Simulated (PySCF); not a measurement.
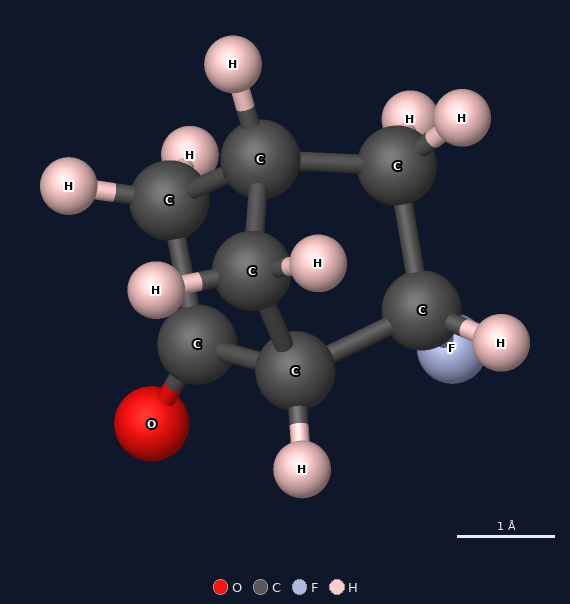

**Figure 1.** The structure as given in the input (ball-and-stick view, seen at a tilt).

Geometry relaxation, with input and output: C$_{7}$H$_{9}$FO

C$_{7}$H$_{9}$FO, computed with PBE0-D3(BJ)/def2-SVP geometry optimisation, gas phase (PySCF 2.14.0).

It belongs to a series of runs on one base structure; here: constitutional isomer.

Input
```
{"job": {"xc": "PBE0", "basis": "def2-SVP", "d3": "d3bj", "grid": 1, "shake": 0.01, "kind": "geom"}, "charge": 0, "multiplicity": 1}
O      0.022540    -1.683690    -2.191040
C     -0.124090    -1.048330    -1.177760
C     -1.404070    -0.417940    -0.626870
C     -0.862870     0.231210     0.676850
C     -0.014700     1.420240     0.303320
C      1.244940     0.766470    -0.270070
F      1.466160     1.137250    -1.573040
C      0.975580    -0.742300    -0.146110
C      0.147110    -0.780580     1.174760
H     -1.820170     0.284720    -1.319220
H     -2.129380    -1.202810    -0.425570
H     -1.684200     0.469080     1.391970
H      0.202830     2.034270     1.182220
H     -0.489820     2.079710    -0.421200
H      2.159990     1.028030     0.267550
H      1.840200    -1.365640    -0.214390
H     -0.265170    -1.759830     1.358110
H      0.707610    -0.437890     2.024760
```

The first line tells a small driver script what to run in PySCF; the rest is the geometry in Å.

Run on 1 CPU thread, shared host.

Command:
```bash
OMP_NUM_THREADS=1 python <driver script> task.json out
```

The program's output
```
step   0  E = -446.41431155  max force = 0.038845
step   1  E = -446.41915987  max force = 0.003999
step   2  E = -446.41926069  max force = 0.001005
step   3  E = -446.41927147  max force = 0.000775
step   4  E = -446.41927753  max force = 0.000315
optimisation converged
```

Trajectory as extended XYZ (Å, eV, eV/Å), 5 frames, from step=0 to step=4
```
18
Properties=species:S:1:pos:R:3:forces:R:3 step=0 energy=-12147.55216
O     0.0225   -1.6837   -2.1910   -0.2699   0.3183   0.4226
C    -0.1241   -1.0483   -1.1778    0.5580  -0.3868  -0.2620
C    -1.4041   -0.4179   -0.6269    1.3249  -0.2422   0.9784
C    -0.8629    0.2312    0.6768   -1.9975  -0.0801   0.2509
C    -0.0147    1.4202    0.3033    0.2513   0.1908   0.2797
C     1.2449    0.7665   -0.2701    0.2179  -0.1223  -0.2856
F     1.4662    1.1373   -1.5730   -0.0919   0.0007  -0.2433
C     0.9756   -0.7423   -0.1461   -1.2191   0.5150   0.4087
C     0.1471   -0.7806    1.1748    0.4450   0.2676  -1.5929
H    -1.8202    0.2847   -1.3192   -0.4731   0.6205  -0.7154
H    -2.1294   -1.2028   -0.4256   -0.3607  -0.3296   0.0625
H    -1.6842    0.4691    1.3920    0.3531  -0.0499  -0.2756
H     0.2028    2.0343    1.1822    0.1676   0.0972   0.1840
H    -0.4898    2.0797   -0.4212   -0.0732   0.1607  -0.3602
H     2.1600    1.0280    0.2676    0.1766   0.1038   0.3432
H     1.8402   -1.3656   -0.2144    0.8145  -0.6057  -0.2379
H    -0.2652   -1.7598    1.3581   -0.2935  -0.6802   0.2574
H     0.7076   -0.4379    2.0248    0.4700   0.2223   0.7855
18
Properties=species:S:1:pos:R:3:forces:R:3 step=1 energy=-12147.68409
O     0.3459   -1.6365   -1.9560    0.0786  -0.0583  -0.0532
C     0.2409   -0.9998   -0.9467   -0.1195   0.0973   0.0646
C    -1.0361   -0.3685   -0.3917   -0.1782   0.1191  -0.0943
C    -0.5517    0.2830    0.9075    0.1758   0.0007  -0.1283
C     0.3344    1.4820    0.5443   -0.0785   0.0332  -0.0242
C     1.5975    0.8275   -0.0521   -0.0411   0.0219   0.0093
F     1.7899    1.1971   -1.3622    0.0045  -0.0052   0.0141
C     1.3266   -0.6810    0.0741    0.2056  -0.1593   0.0140
C     0.5107   -0.7267    1.3746    0.0288  -0.0747   0.1685
H    -1.4755    0.3361   -1.1224    0.0645  -0.1426   0.0969
H    -1.7808   -1.1632   -0.2090    0.0490   0.0274  -0.0227
H    -1.3461    0.5124    1.6261   -0.0768  -0.0003   0.0547
H     0.5757    2.0829    1.4317    0.0228   0.0190   0.0397
H    -0.1255    2.1518   -0.1972    0.0281   0.0052  -0.0051
H     2.5087    1.1012    0.5057   -0.0022  -0.0043  -0.0253
H     2.2193   -1.3190   -0.0241   -0.1574   0.1003   0.0074
H     0.0986   -1.7280    1.5881    0.0573   0.0685  -0.0035
H     1.0779   -0.3837    2.2591   -0.0612  -0.0481  -0.1125
18
Properties=species:S:1:pos:R:3:forces:R:3 step=2 energy=-12147.68683
O     0.3617   -1.6396   -1.9528   -0.0377   0.0027  -0.0148
C     0.2407   -0.9995   -0.9465    0.0420   0.0181   0.0517
C    -1.0380   -0.3703   -0.3931   -0.0268   0.0134  -0.0472
C    -0.5508    0.2826    0.9053    0.0152   0.0158  -0.0023
C     0.3311    1.4855    0.5445   -0.0288  -0.0108   0.0044
C     1.5934    0.8300   -0.0518    0.0066   0.0005   0.0124
F     1.7855    1.1982   -1.3621   -0.0037  -0.0018  -0.0100
C     1.3261   -0.6799    0.0760    0.0429  -0.0184   0.0162
C     0.5120   -0.7269    1.3767   -0.0068  -0.0013   0.0087
H    -1.4780    0.3254   -1.1245    0.0033  -0.0163   0.0094
H    -1.7777   -1.1675   -0.2107    0.0082  -0.0063   0.0063
H    -1.3488    0.5092    1.6253   -0.0086  -0.0115  -0.0085
H     0.5741    2.0860    1.4335    0.0013  -0.0115   0.0026
H    -0.1255    2.1564   -0.1978    0.0066  -0.0014  -0.0012
H     2.5059    1.1040    0.5029    0.0061   0.0057  -0.0054
H     2.2149   -1.3143   -0.0233   -0.0155   0.0081  -0.0133
H     0.1056   -1.7277    1.5912    0.0034   0.0079   0.0025
H     1.0783   -0.3841    2.2571   -0.0075   0.0070  -0.0114
18
Properties=species:S:1:pos:R:3:forces:R:3 step=3 energy=-12147.68712
O     0.3593   -1.6384   -1.9512    0.0341  -0.0059  -0.0012
C     0.2443   -0.9987   -0.9437   -0.0325  -0.0150  -0.0283
C    -1.0375   -0.3739   -0.3947    0.0399   0.0079   0.0336
C    -0.5516    0.2808    0.9034   -0.0246   0.0163   0.0222
C     0.3278    1.4853    0.5439   -0.0052  -0.0065   0.0014
C     1.5928    0.8326   -0.0512    0.0052  -0.0006   0.0070
F     1.7834    1.1993   -1.3622   -0.0036   0.0000  -0.0085
C     1.3298   -0.6780    0.0782   -0.0220   0.0151   0.0018
C     0.5138   -0.7251    1.3780   -0.0206  -0.0009  -0.0240
H    -1.4792    0.3175   -1.1272   -0.0063   0.0146  -0.0117
H    -1.7732   -1.1742   -0.2115    0.0040  -0.0121   0.0092
H    -1.3522    0.5046    1.6221    0.0104  -0.0039  -0.0076
H     0.5692    2.0853    1.4338   -0.0023  -0.0104  -0.0025
H    -0.1277    2.1556   -0.1993    0.0011   0.0024   0.0000
H     2.5052    1.1098    0.5021    0.0008   0.0080  -0.0015
H     2.2185   -1.3103   -0.0224    0.0185  -0.0151  -0.0078
H     0.1104   -1.7261    1.5940   -0.0041  -0.0097   0.0051
H     1.0774   -0.3786    2.2575    0.0073   0.0159   0.0130
18
Properties=species:S:1:pos:R:3:forces:R:3 step=4 energy=-12147.68729
O     0.3668   -1.6399   -1.9505    0.0077   0.0035   0.0054
C     0.2472   -0.9999   -0.9437   -0.0061  -0.0092  -0.0137
C    -1.0357   -0.3769   -0.3946    0.0150  -0.0032   0.0063
C    -0.5528    0.2799    0.9032   -0.0054   0.0023   0.0013
C     0.3247    1.4851    0.5435    0.0018   0.0022  -0.0037
C     1.5911    0.8348   -0.0517    0.0013  -0.0026   0.0061
F     1.7797    1.2005   -1.3634   -0.0037   0.0008  -0.0034
C     1.3310   -0.6763    0.0789   -0.0162   0.0121   0.0097
C     0.5141   -0.7236    1.3785   -0.0049  -0.0058  -0.0107
H    -1.4792    0.3130   -1.1279   -0.0071   0.0066  -0.0074
H    -1.7689   -1.1794   -0.2102    0.0013  -0.0067   0.0036
H    -1.3542    0.5019    1.6211    0.0029  -0.0006  -0.0031
H     0.5652    2.0848    1.4336   -0.0005  -0.0034   0.0006
H    -0.1313    2.1549   -0.1999   -0.0013   0.0042   0.0014
H     2.5032    1.1149    0.5007   -0.0018   0.0060  -0.0034
H     2.2211   -1.3072   -0.0219    0.0107  -0.0083   0.0000
H     0.1123   -1.7251    1.5959    0.0000  -0.0051   0.0038
H     1.0762   -0.3740    2.2581    0.0063   0.0072   0.0073
```

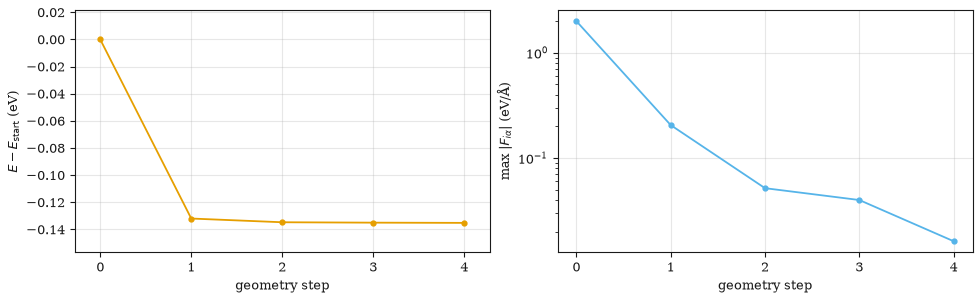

**Figure 2.** Progress of the relaxation, step by step (steps are counted from 0).

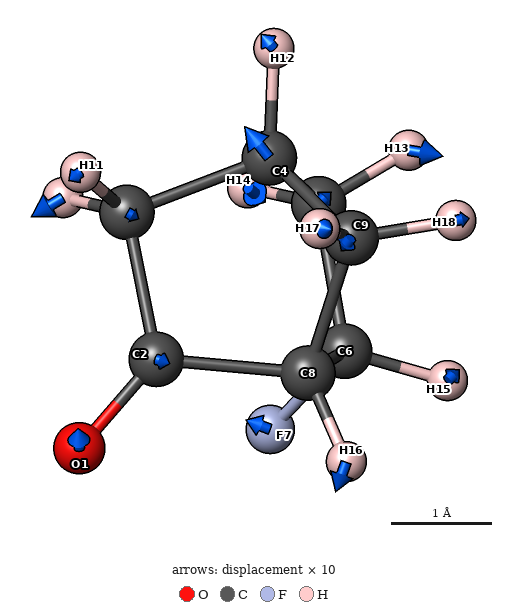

**Figure 3.** The starting structure with the displacements as blue arrows, magnified 10 times (ball-and-stick view, seen at a tilt). The two geometries are laid on each other by the best rigid fit. After 4 geometry steps the energy has fallen by 0.135 eV. The largest force component goes from 2 to 0.016 eV/Å. The largest move after the best rigid fit is that of C4, 0.042 Å. By element the largest moves are C 0.042 Å, H 0.039 Å, O 0.028 Å, F 0.028 Å. Distances before and after: C3–H10 1.071 → 1.100 Å, C4–C5 1.508 → 1.534 Å, C4–C9 1.514 → 1.540 Å, C8–C9 1.560 → 1.536 Å. Among the angles that change: C5–C4–C9 103.5° → 100.8°, C3–C4–H12 111.8° → 114.2°, H17–C9–H18 110.8° → 108.5°. (Atoms are counted from 1 in the order of the input.)

Results in brief

| quantity | value |
| --- | --- |
| outcome | converged |
| total energy | −446.419278 hartree |
| dipole moment | 4.15 D |
| point group | C1 |
| wall time | 2.9 min |
| peak memory | 0.71 GiB |

Hardware: one thread of AMD EPYC. The machine was shared with other jobs.
